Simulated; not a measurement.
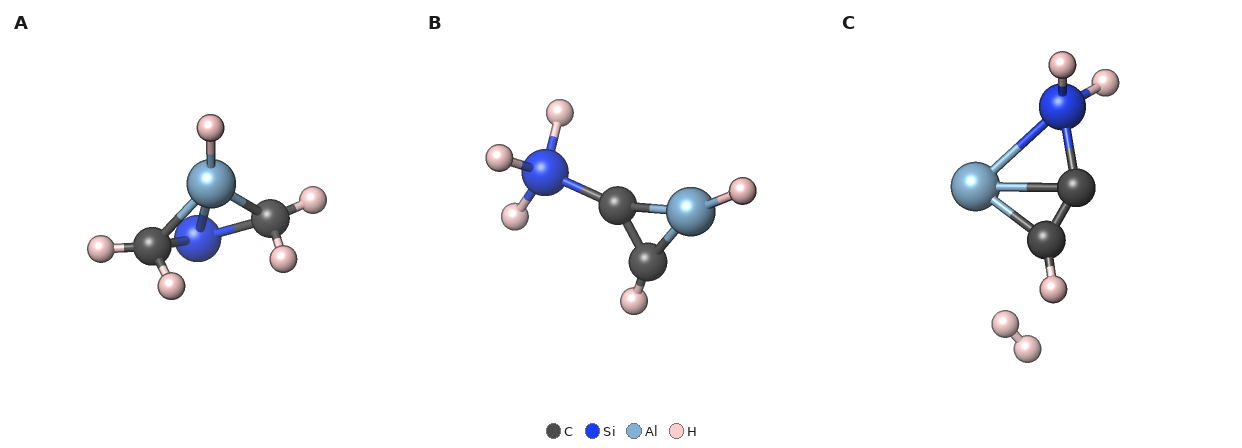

3 stationary structures of one formula. Geometries: PBE-D4/def2-SVP. Electronic energies: PBE-D4/def2-SVP, without zero-point energy. No frequency run is at hand to confirm each as a minimum. Each is one conformer, not always the lowest.

Question: Rank them by energy, lowest first.

Answer: A is lowest; B lies 85.5 kJ/mol above it, C lies 147.1 kJ/mol above it.

Run times: 3 timed runs behind this (inputs of 9 atoms) took 29 to 86 s of wall time each, on 2 threads of Arm Neoverse V2 or Intel Xeon Platinum 8259CL. The hosts were shared, so the times are rough. The program was a development build.
